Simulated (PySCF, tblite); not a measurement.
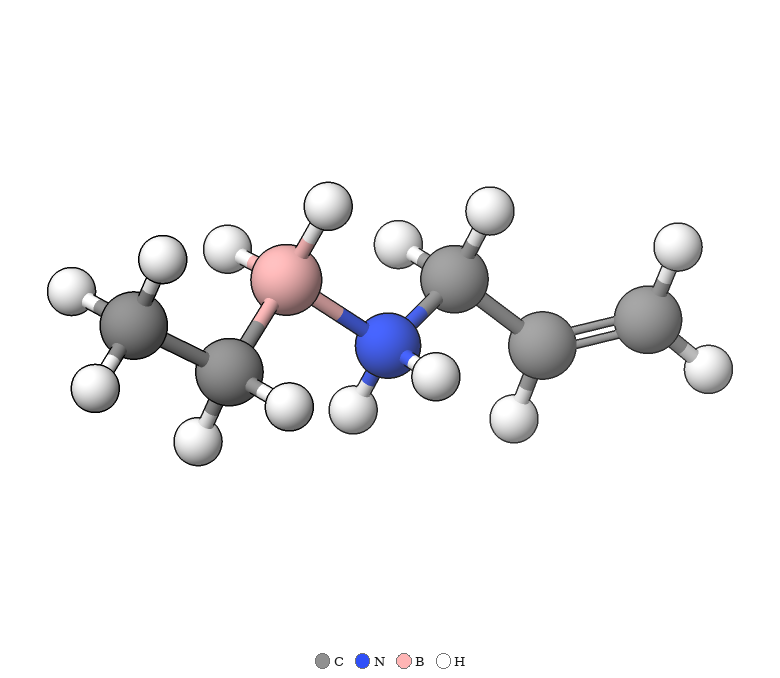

A ball-and-stick model of a molecule. Multiple sticks mark multiple bonds (one Kekulé form).

Computed geometry: GFN2-xTB optimisation. A GFN2-xTB frequency run at this geometry shows a minimum.

What does the picture show?

Formula C5H14BN. As SMILES it reads `C=CC[NH2+][BH2-]CC`. It has no ring. Among its groups: alkene, B–H bond. The point group is C1. Coordination: 2 C trigonal planar; 3 C tetrahedral; 1 N tetrahedral; 1 B tetrahedral.

More results for the same structure follow; atom numbers are the same in all pictures, views and colours differ.

### Dipole moment

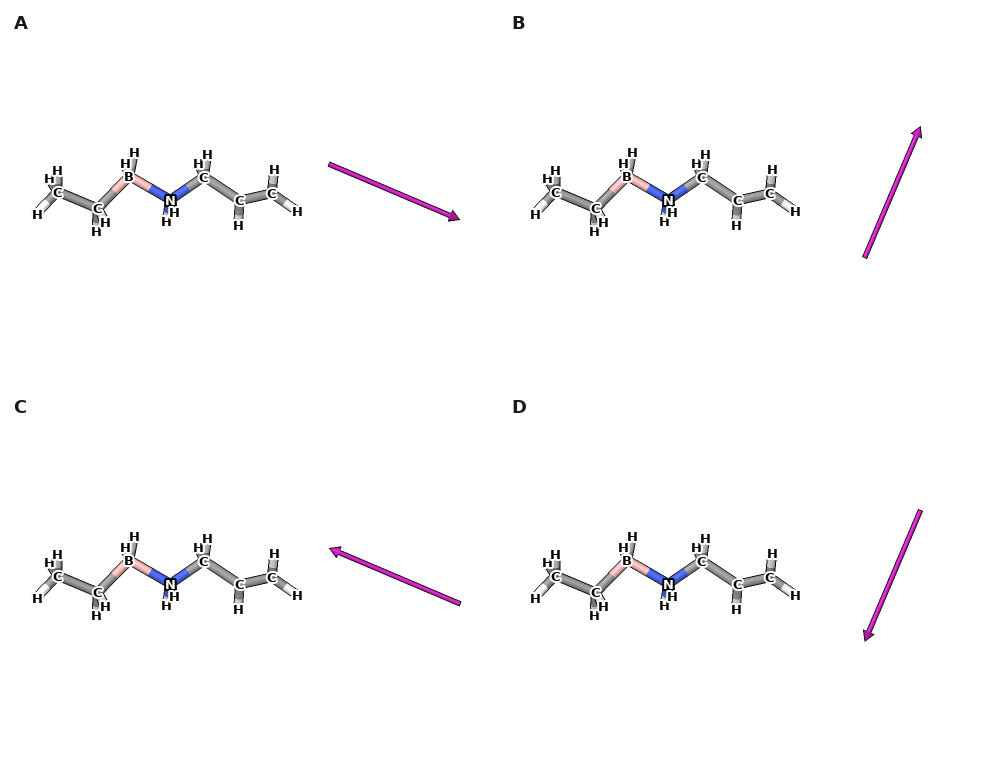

The same molecule four times, each with an arrow. A GFN2-xTB frequency run at this geometry shows a minimum. Properties computed with PBE0/pcSseg-1, gas phase (PySCF 2.14.0).

**Which arrow points along the dipole moment, from the negative to the positive end?**

A. The dipole moment is 5.46 D.

### NMR shielding

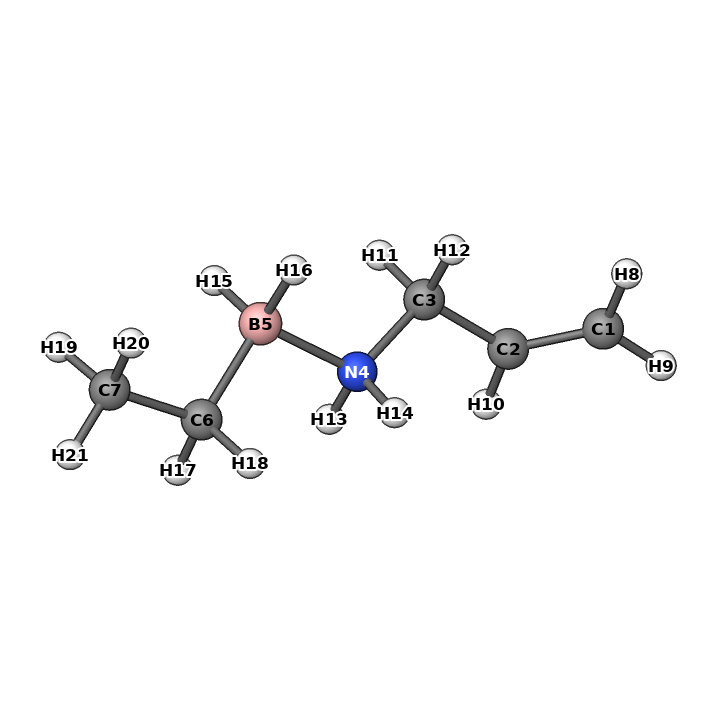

The questions are on isotropic NMR shieldings of the C atoms. A GFN2-xTB frequency run at this geometry shows a minimum. Properties computed with GIAO PBE0/pcSseg-1 NMR shielding, non-relativistic, gas phase (PySCF 2.14.0).

**Which C atom is the most shielded (lowest chemical shift)?**

C7 (173.0 ppm).

**Which C atom is the least shielded (highest chemical shift)?**

C2 (43.4 ppm).

**How wide is the range of C shifts?**

129.6 ppm.

Give the isotropic NMR shieldings of the C atoms atom by atom.

```tsv
atom	σ (ppm)
C1	60.0
C2	43.4
C3	132.7
C6	168.5
C7	173.0
```

### Bond orders

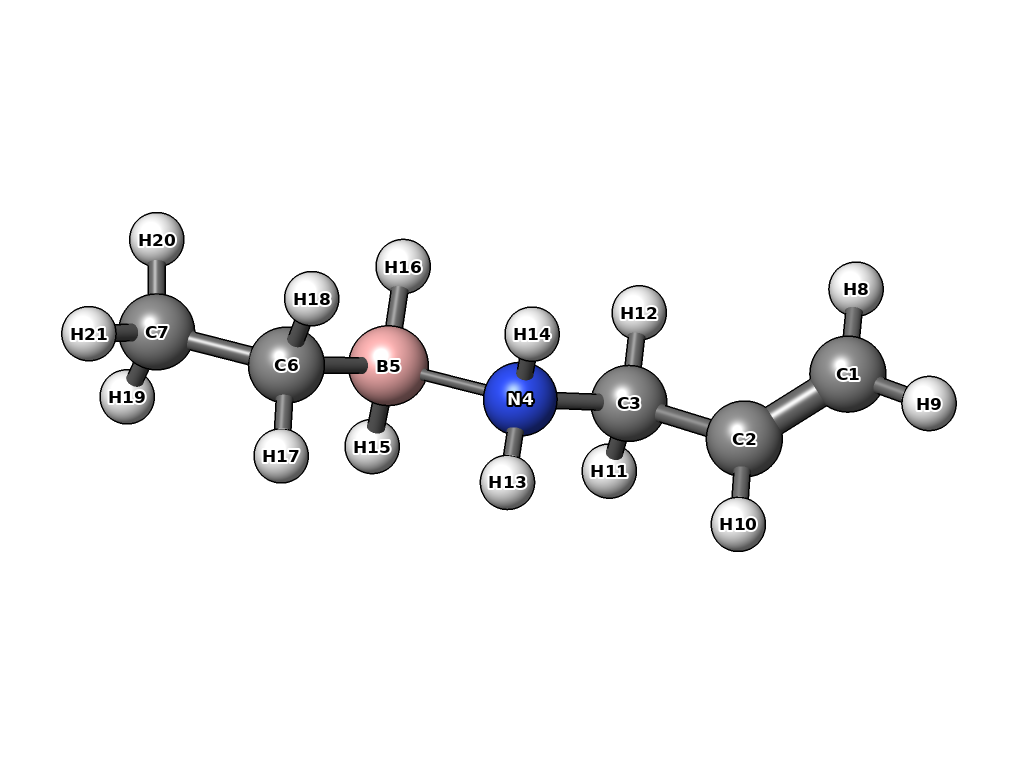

The thickness of each stick grows with its Mayer bond order. A GFN2-xTB frequency run at this geometry shows a minimum. Method: PBE0/pcSseg-1 (PySCF 2.14.0).

List the Mayer bond orders of C1–C2, C2–C3, C3–N4, N4–B5, B5–C6, C6–C7 (bonds between heavy atoms, one of each equivalent set).

```
 bond  Mayer order  length (Å)
C1–C2         1.99       1.319
C2–C3         1.02       1.498
C3–N4         0.92       1.465
N4–B5         0.56       1.647
B5–C6         0.92       1.630
C6–C7         1.08       1.527
```

The geometry is semi-empirical. Around B such bond lengths and angles can be off by a tenth of an ångström or more and by several degrees, and values that hang on the shape move with them.

Wall time with 21 atoms in the input: PBE0/pcSseg-1 NMR shielding in PySCF, 66 s, on one thread of Arm Neoverse N1. The hosts were shared, so the times are rough.
